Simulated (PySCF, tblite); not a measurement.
# C₃H₉ClGe₂Si: geometry, infrared bands and NMR shifts

Wanted: the infrared bands and NMR shifts of C₃H₉ClGe₂Si (`ClC1=C[SiH2][GeH2][GeH2][CH2]1`), by calculation.

Programs: tblite 0.8.0 and PySCF 2.14.0, with density-fitted response routines of our own. Each step states its level of theory. These are calculated values for one molecule in the gas phase, unless marked as measured. Atoms are numbered from 0 throughout.

### Step 1. The molecule as given

16 atoms, charge 0, multiplicity 1; geometry from: force field or distance geometry start.

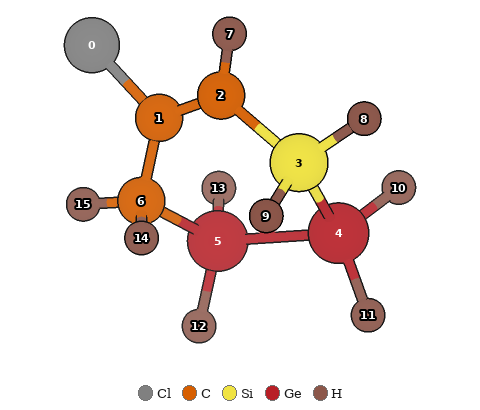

The starting geometry (chlorine grey, carbon orange, silicon yellow, germanium red, hydrogen brown), atoms numbered.

### Step 2. Geometry optimisation with GFN2-xTB

What the job is given:

```
{"job": {"kind": "relax", "xc": "GFN2-xTB", "basis": "xTB"}, "charge": 0, "multiplicity": 1}
Cl     3.049800     1.092300     1.057700
C      1.532700     0.714700     0.218800
C      0.571900     1.639400     0.217500
Si    -1.101800     1.431300    -0.592500
Ge    -1.936500    -0.570400     0.210700
Ge     0.098500    -1.771600     0.418400
C      1.430600    -0.631500    -0.457400
H      0.730100     2.587600     0.736700
H     -1.989800     2.536200    -0.239800
H     -0.932500     1.330100    -2.036600
H     -2.607400    -0.385400     1.587200
H     -2.879700    -1.231500    -0.835100
H     -0.000500    -3.138100    -0.289300
H      0.469200    -1.946900     1.915100
H      1.152800    -0.489800    -1.518800
H      2.404900    -1.157500    -0.404100
```

Launch:

```sh
$ OMP_NUM_THREADS=1 python probes_run.py task.json out
```

One launch serves the whole session: the jobs run in the order shown.

Log:

```text
step      E/eV     max force
  0    -574.55444    1.171
  1    -574.62026    0.629
  2    -574.68220    0.553
  3    -574.70803    0.636
  4    -574.74150    0.507
  5    -574.76730    0.415
  6    -574.78774    0.373
  7    -574.80275    0.460
  8    -574.81672    0.339
  9    -574.82567    0.211
 10    -574.83102    0.178
 11    -574.83425    0.140
 12    -574.83713    0.128
 13    -574.84003    0.137
 14    -574.84239    0.113
 15    -574.84402    0.101
 16    -574.84521    0.108
 17    -574.84629    0.100
 18    -574.84730    0.079
 19    -574.84811    0.068
 20    -574.84876    0.069
 21    -574.84941    0.074
 22    -574.85009    0.070
 23    -574.85077    0.087
 24    -574.85143    0.072
 25    -574.85204    0.060
 26    -574.85259    0.056
 27    -574.85308    0.063
 28    -574.85352    0.064
 29    -574.85397    0.057
 30    -574.85446    0.056
 31    -574.85492    0.052
 32    -574.85526    0.050
 33    -574.85551    0.039
 34    -574.85572    0.039
 35    -574.85591    0.046
 36    -574.85609    0.046
 37    -574.85621    0.026
 38    -574.85628    0.024
 39    -574.85634    0.026
 40    -574.85643    0.045
 41    -574.85656    0.052
 42    -574.85670    0.039
 43    -574.85680    0.026
 44    -574.85686    0.019
 45    -574.85691    0.024
 46    -574.85697    0.028
 47    -574.85706    0.024
 48    -574.85716    0.031
 49    -574.85728    0.033
 50    -574.85739    0.024
 51    -574.85748    0.022
 52    -574.85753    0.021
 53    -574.85758    0.015
 54    -574.85763    0.020
 55    -574.85769    0.022
 56    -574.85774    0.018
 57    -574.85778    0.014
 58    -574.85781    0.013
 59    -574.85784    0.012
 60    -574.85787    0.014
 61    -574.85790    0.015
 62    -574.85793    0.017
 63    -574.85794    0.013
 64    -574.85796    0.009
```

Relaxation path: (not every step is listed)

| step | energy from step 0 (eV) | largest force (eV/Å) |
| --- | --- | --- |
| 0 | 0.0000 | 1.1707 |
| 1 | -0.0658 | 0.6292 |
| 2 | -0.1278 | 0.5528 |
| 3 | -0.1536 | 0.6361 |
| 4 | -0.1871 | 0.5068 |
| 5 | -0.2129 | 0.4151 |
| 6 | -0.2333 | 0.3728 |
| 7 | -0.2483 | 0.4601 |
| 8 | -0.2623 | 0.3390 |
| 13 | -0.2856 | 0.1375 |
| 18 | -0.2929 | 0.0795 |
| 23 | -0.2963 | 0.0870 |
| 28 | -0.2991 | 0.0644 |
| 33 | -0.3011 | 0.0388 |
| 38 | -0.3018 | 0.0242 |
| 43 | -0.3024 | 0.0256 |
| 48 | -0.3027 | 0.0305 |
| 53 | -0.3031 | 0.0153 |
| 58 | -0.3034 | 0.0128 |
| 59 | -0.3034 | 0.0123 |
| 60 | -0.3034 | 0.0137 |
| 61 | -0.3035 | 0.0149 |
| 62 | -0.3035 | 0.0166 |
| 63 | -0.3035 | 0.0129 |
| 64 | -0.3035 | 0.0088 |

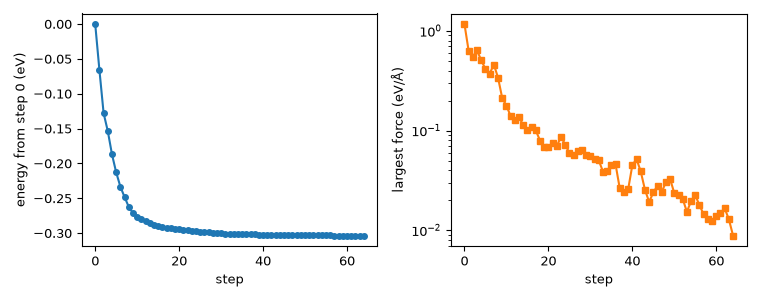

Energy and force, step by step.

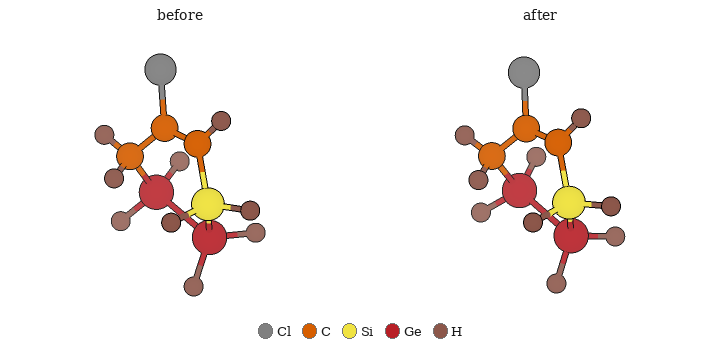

Before and after, at one scale.

Close pairs (by a distance rule), those that changed most:

| bond | before (Å) | after (Å) | change (Å) |
| --- | --- | --- | --- |
| Si3–Ge4 | 2.313 | 2.365 | +0.052 |
| Ge5–C6 | 1.960 | 2.009 | +0.049 |
| Ge4–H11 | 1.556 | 1.513 | -0.043 |
| Ge5–H13 | 1.552 | 1.510 | -0.042 |
| C1–C6 | 1.510 | 1.477 | -0.033 |
| Ge4–H10 | 1.542 | 1.511 | -0.032 |
| Cl0–C1 | 1.774 | 1.744 | -0.030 |
| Ge5–H12 | 1.542 | 1.515 | -0.027 |

The next job starts from the end point, and lists it.

### Step 3. Harmonic vibrations with GFN2-xTB

What the job is given:

```
{"job": {"kind": "ir", "xc": "GFN2-xTB", "basis": "xTB"}, "charge": 0, "multiplicity": 1}
Cl     2.907427     0.866552     1.200429
C      1.482886     0.692227     0.209159
C      0.582311     1.672488     0.175694
Si    -1.091245     1.523774    -0.659300
Ge    -1.932858    -0.515820     0.192276
Ge     0.077133    -1.784877     0.493730
C      1.395517    -0.616058    -0.470891
H      0.786753     2.570608     0.741116
H     -1.909050     2.681147    -0.294627
H     -0.970386     1.439932    -2.121174
H     -2.704529    -0.467050     1.490049
H     -2.862953    -1.333370    -0.676321
H      0.200248    -3.145276    -0.161814
H      0.629896    -2.003738     1.881984
H      1.027002    -0.483561    -1.490869
H      2.374249    -1.088033    -0.520851
```

Log:

```text
mode    cm-1     km/mol
  1      43.6      0.32
  2      68.0      0.10
  3     123.2      0.89
  4     169.8      0.19
  5     211.3      7.77
  6     247.5      4.30
  7     267.9     23.90
  8     295.7      4.24
  9     327.4      2.87
 10     348.6     20.30
 11     361.2      2.37
 12     425.4     26.40
 13     446.8     35.82
 14     480.7    297.02
 15     518.9      9.46
 16     557.5     55.05
 17     591.4     11.56
 18     601.7     56.87
 19     642.5    105.31
 20     663.0    310.80
 21     693.7     16.65
 22     761.4    132.79
 23     784.3    147.10
 24     793.3    228.15
 25     803.6     36.74
 26     843.3    256.34
 27     868.7    207.57
 28    1019.0     62.42
 29    1123.3      6.14
 30    1151.4     65.49
 31    1252.4     47.04
 32    1441.2     10.12
 33    1617.9    207.18
 34    1852.1    426.29
 35    1870.1    348.66
 36    1927.1     70.69
 37    1948.3    964.46
 38    2189.2    289.83
 39    2242.9    313.62
 40    2937.6     23.50
 41    3001.6     17.66
 42    3059.6     10.25
```

Which atoms move in the most intense modes:

| cm⁻¹ | km/mol | atoms |
| --- | --- | --- |
| 481 | 297.0 | H10 29 %, H11 18 %, H9 16 %, C1 10 % |
| 663 | 310.8 | H9 46 %, H8 24 % |
| 843 | 256.3 | H13 44 %, H12 43 % |
| 1852 | 426.3 | H12 43 %, H13 20 %, H11 20 %, H10 17 % |
| 1870 | 348.7 | H11 40 %, H12 29 %, H10 22 % |
| 1948 | 964.5 | H13 49 %, H12 22 %, H10 14 %, H11 14 % |
| 2189 | 289.8 | H9 97 % |
| 2243 | 313.6 | H8 97 % |

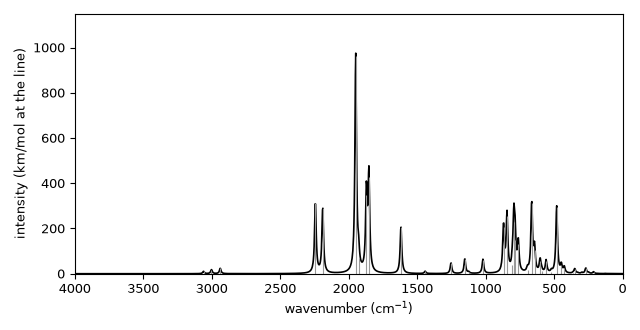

The infrared spectrum from these modes, unscaled. Lines are broadened to a width of 14 cm⁻¹ (Lorentzian).

### Step 4. Shielding tensors: PBE0/pcSseg-1

Same as in step 3 but for these lines:

```diff
@@ -1,2 +1,2 @@
-{"job": {"kind": "ir", "xc": "GFN2-xTB", "basis": "xTB"}, "charge": 0, "multiplicity": 1}
+{"job": {"kind": "nmr", "xc": "PBE0", "basis": "pcSseg-1"}, "charge": 0, "multiplicity": 1}
 Cl     2.907427     0.866552     1.200429
```

Method: GIAO PBE0/pcSseg-1 NMR shielding, non-relativistic, gas phase.

Log:

```text
coarse grid: 65352 points
cycle   1  E = -5021.9023229501  dE = -6.076e-01  |g| = 1.212e+00  |ddm| = 4.047e+00
cycle   2  E = -5021.8520102077  dE =  5.031e-02  |g| = 1.218e+00  |ddm| = 1.229e+00
cycle   3  E = -5021.9982238784  dE = -1.462e-01  |g| = 1.815e-01  |ddm| = 8.674e-01
cycle   4  E = -5022.0037619308  dE = -5.538e-03  |g| = 9.917e-02  |ddm| = 2.612e-01
cycle   5  E = -5022.0061856442  dE = -2.424e-03  |g| = 1.293e-02  |ddm| = 9.956e-02
cycle   6  E = -5022.0062296392  dE = -4.400e-05  |g| = 3.484e-03  |ddm| = 2.007e-02
cycle   7  E = -5022.0062323137  dE = -2.674e-06  |g| = 1.391e-03  |ddm| = 5.484e-03
final grid: 131720 points
cycle   8  E = -5022.0061480740  dE =  4.415e-07  |g| = 1.982e-03  |ddm| = 4.600e-03
cycle   9  E = -5022.0061467908  dE =  1.283e-06  |g| = 2.976e-03  |ddm| = 5.985e-03
cycle  10  E = -5022.0061491300  dE = -2.339e-06  |g| = 1.658e-04  |ddm| = 3.585e-03
cycle  11  E = -5022.0061491377  dE = -7.675e-09  |g| = 4.297e-05  |ddm| = 2.336e-04
cycle  12  E = -5022.0061491380  dE = -3.129e-10  |g| = 9.927e-06  |ddm| = 4.580e-05
converged SCF energy = -5022.0061491380

GIAO shielding tensors (ppm)
atom      isotropic    diamagn.    paramagn.     s11        s22        s33       span
  0 Cl     595.530    1145.982    -550.452    380.792    428.999    976.800    596.008
  1 C       22.214     254.005    -231.791    -95.611     55.145    107.107    202.718
  2 C       74.265     258.252    -183.987    -16.973     82.544    157.225    174.199
  3 Si     433.465     879.635    -446.170    409.473    421.950    468.973     59.500
  4 Ge    1737.796    2757.377   -1019.581   1692.827   1732.228   1788.333     95.506
  5 Ge    1563.576    2755.095   -1191.519   1517.878   1532.581   1640.270    122.392
  6 C      158.457     250.839     -92.381    141.474    148.546    185.352     43.878
  7 H       26.085      30.295      -4.210     22.091     26.902     29.263      7.172
  8 H       27.247      27.870      -0.623     22.987     24.823     33.932     10.945
  9 H       27.321      27.940      -0.619     23.578     24.446     33.939     10.361
 10 H       28.516      29.382      -0.866     21.312     22.248     41.989     20.677
 11 H       28.381      29.372      -0.991     21.274     22.144     41.725     20.451
 12 H       27.610      29.273      -1.664     20.441     21.723     40.664     20.223
 13 H       27.817      29.131      -1.314     20.676     22.817     39.958     19.282
 14 H       30.041      31.087      -1.047     26.681     27.083     36.357      9.676
 15 H       29.163      30.418      -1.254     23.584     28.550     35.356     11.771
```

It took 2 min on 1 thread of Arm Neoverse N1, shared host; peak memory 1 GiB.

Shifts follow as δ = σ(reference) − σ, with reference shieldings (ppm) from runs at the same level and on the same kind of geometry: 1H TMS 31.72, 13C TMS 186.9, 29Si TMS 349.2, 73Ge GeMe4 1331, 35Cl HCl 950. The references are single molecules in the gas phase. Atoms listed in one row are averaged.

| atoms | environment | σ (ppm) | δ (ppm) |
| --- | --- | --- | --- |
| C1 | fully substituted alkene carbon | 22.2 | 164.7 |
| C2 | alkene CH | 74.3 | 112.7 |
| C6 | allylic sp3 CH2 bonded to Ge | 158.5 | 28.5 |
| H7 | hydrogen on an alkene CH | 26.09 | 5.63 |
| H8, H9 | hydrogen on a silicon bonded to C, Ge, in a 6-membered ring | 27.28 | 4.43 |
| H12, H13 | hydrogen on a germanium bonded to C, Ge, in a 6-membered ring | 27.71 | 4.00 |
| H10, H11 | hydrogen on a germanium bonded to Ge, Si, in a 6-membered ring | 28.45 | 3.27 |
| H14, H15 | hydrogen on an allylic sp3 CH2 bonded to Ge | 29.60 | 2.12 |
| Cl0 | chlorine bonded to C | 596 | 354 |
| Si3 | silicon bonded to C, Ge, 2 H, in a 6-membered ring | 433.5 | -84.3 |
| Ge5 | germanium bonded to C, Ge, 2 H, in a 6-membered ring | 1564 | -233 |
| Ge4 | germanium bonded to Ge, Si, 2 H, in a 6-membered ring | 1738 | -407 |

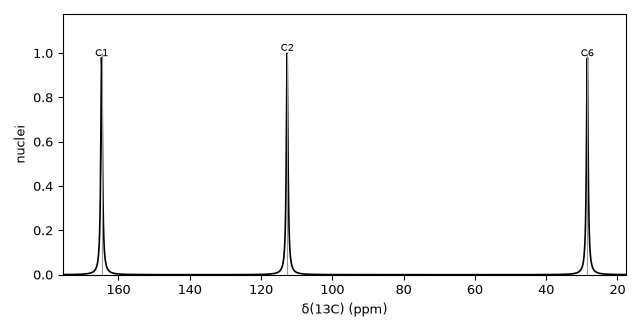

13C lines at the computed shifts, without couplings. Lines are broadened to a width of 0.54 ppm (Lorentzian).

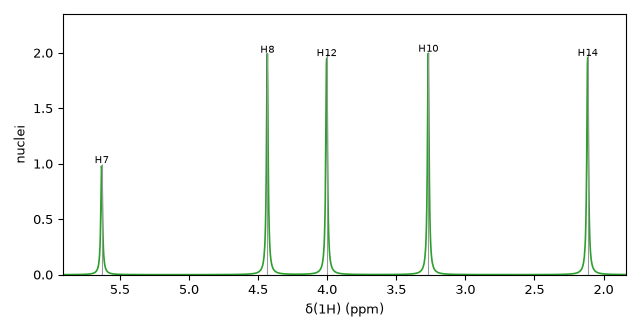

1H lines at the computed shifts, without couplings. Lines are broadened to a width of 0.01 ppm (Lorentzian).

Charges from the same density, by scheme (e):

| atoms | Mulliken | IAO | Hirshfeld | ESP fit |
| --- | --- | --- | --- | --- |
| Cl0 | -0.07 | -0.05 | -0.03 | -0.07 |
| C1 | -0.23 | 0.04 | 0.03 | -0.04 |
| C2 | -0.29 | -0.48 | -0.18 | -0.30 |
| Si3 | 0.58 | 0.50 | 0.26 | 0.35 |
| Ge4 | -0.27 | 0.06 | 0.14 | -0.02 |
| Ge5 | 0.21 | 0.38 | 0.24 | 0.20 |
| C6 | -0.38 | -0.50 | -0.16 | -0.25 |

ESP fit charges:

Cl0 -0.07; C1 -0.04; C2 -0.30; Si3 0.35; Ge4 -0.02; Ge5 0.20; C6 -0.25; H7 0.16; H8 -0.07; H9 -0.08; H10 -0.02; H11 -0.03; H12 -0.06; H13 -0.03; H14 0.13; H15 0.13

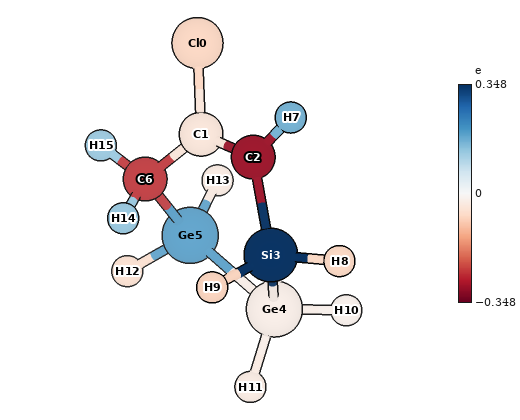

ESP fit charges, as colours on the atoms.

Mayer bond orders: Cl0–C1 1.08, C1–C2 1.80, C2–Si3 0.89, Si3–Ge4 0.86, Ge4–Ge5 0.92, Ge5–C6 0.88, C6–C1 1.03.

Ring of atoms C1, C2, Si3, Ge4, Ge5, C6: NICS(0) -2.8, NICS(1) -3.9, NICS(1)zz 1.0 ppm (means of both faces).

The fields below are evaluated on a grid from the run's orbitals.

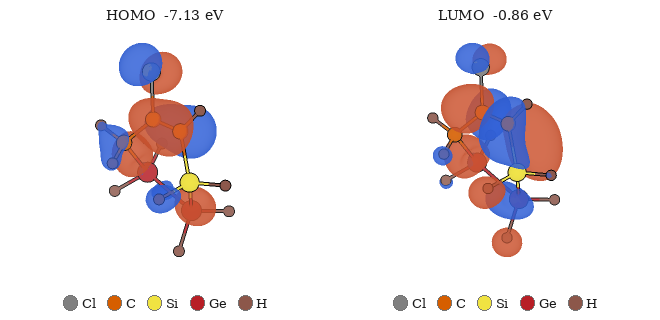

Frontier orbitals at PBE0/pcSseg-1; each surface holds 70 % of the orbital's density, blue and red mark the sign.

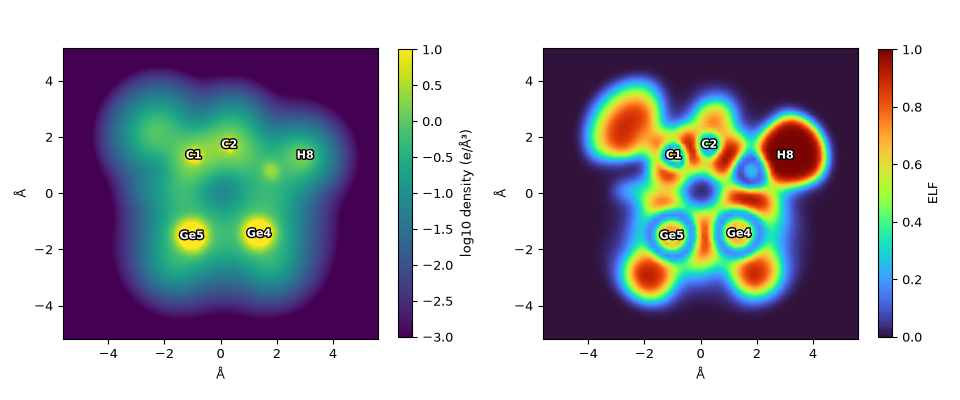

Density (left) and ELF (right) in a plane through or near 5 of the atoms.

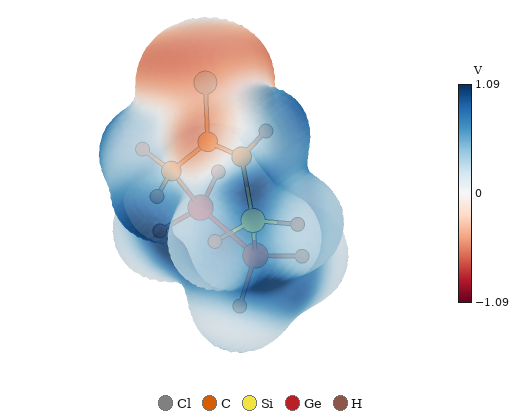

Electrostatic potential on the surface of density 0.002 e/bohr³; red is low, blue high. It runs from -0.55 V near Cl0 to 1.09 V near H14.

### Step 5. Outcome

| quantity | value |
| --- | --- |
| strongest single infrared mode (GFN2-xTB) | 1948 cm⁻¹, 964 km/mol |
| zero-point energy (GFN2-xTB) | 59.4 kcal/mol |
| 13C shifts against TMS (PBE0/pcSseg-1) | 164.7, 112.7, 28.5 ppm |
| 1H shifts against TMS (PBE0/pcSseg-1, means over atoms taken as alike) | 5.63, 4.43, 4.00, 3.27, 2.12 ppm |
| 35Cl shifts against HCl (PBE0/pcSseg-1) | 354 ppm |
| 29Si shifts against TMS (PBE0/pcSseg-1) | -84.3 ppm |
| 73Ge shifts against GeMe4 (PBE0/pcSseg-1) | -233, -407 ppm |
| surface potential, least and greatest | -0.55 V and 1.09 V |

**Reading.** Over 64 steps the energy fell by 0.304 eV; of the close pairs, Si3–Ge4 changed most, 2.313 to 2.365 Å. No mode is imaginary among the 42: a minimum at this level. The strongest single mode, at 1948 cm⁻¹, moves mainly H13 and H12. Unscaled tight-binding wavenumbers are off by several per cent, some by more. Its intensities can rank the bands wrongly. H7 (hydrogen on an alkene CH) lies farthest downfield among hydrogen, at 5.63 ppm; attached to an sp2 carbon and in the plane of the double bond. At PBE0/pcSseg-1: The widest tensor belongs to Cl0: span 596 ppm, with a paramagnetic part of -550 ppm. At PBE0/pcSseg-1, counted by nearest atom on the grid, the HOMO lies on C2 32 %; C1 17 %, the LUMO on C1 30 %; C2 20 %. Spin-orbit coupling is left out, which matters for shieldings and couplings at and beside the heavy atoms.
